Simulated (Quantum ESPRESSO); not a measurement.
# Voltage at the next charge: Re(0001), 4 layers, one monolayer of S on fcc sites against an electrode

**Set-up.** Quantum ESPRESSO 7.5, PBE, GBRV ultrasoft; ESM with bc3, a metal electrode 7.09 Å above the top atoms; cell area 6.597 Å²; ions fixed. V is the potential energy of an electron at the electrode over the slab's Fermi level, divided by e, so that it equals the work function at zero charge; positive charge removes electrons.

```tsv
charge (e a cell)	V (V)
0	4.320
0.0099	5.943
0.0198	7.572
```

One more run was made and is withheld. What is V at a charge of 0.0396 e, and what capacitance do the rows imply?

By hand: The last two rows give dV/dq = (7.572 − 5.943)/(0.0198 − 0.0099) = 164.5 V/e, so C = 1602/(6.597 × 164.5) = 1.48 µF/cm², an effective gap of 8.854/1.48 = 6.00 Å. At constant C, V = 7.572 + 164.5 × 0.0198 = 10.83 V.

**Check.** V = 10.852 V; the estimate misses by −0.02 V, 0.7 % of the step. Over the three intervals C goes 1.48, 1.48 and 1.47 µF/cm².

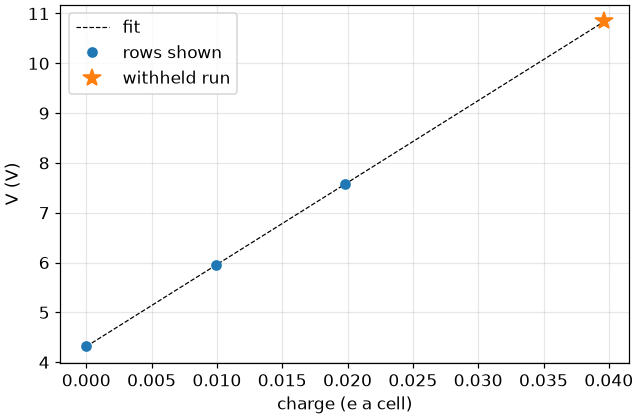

The rows shown, the fit and the withheld run.

Caveats: Vacuum fills the gap; a dielectric or electrolyte would change C. The slab is thin.

Wall times in the study that this comes from, which may hold more runs than are used here (Quantum ESPRESSO's pw.x, SCF, PBE, Re4S, 5 atoms, k-mesh 12×12×1, cutoff 40 Ry): 4 runs, 1.7 to 2 min each, on 4 MPI ranks of Arm Neoverse V1, shared host.

[Logs are printed without paths, hosts, clocks, repeated set-up lines and the standing remarks that a program may print on its own settings, such as how far it seeks lower states.]
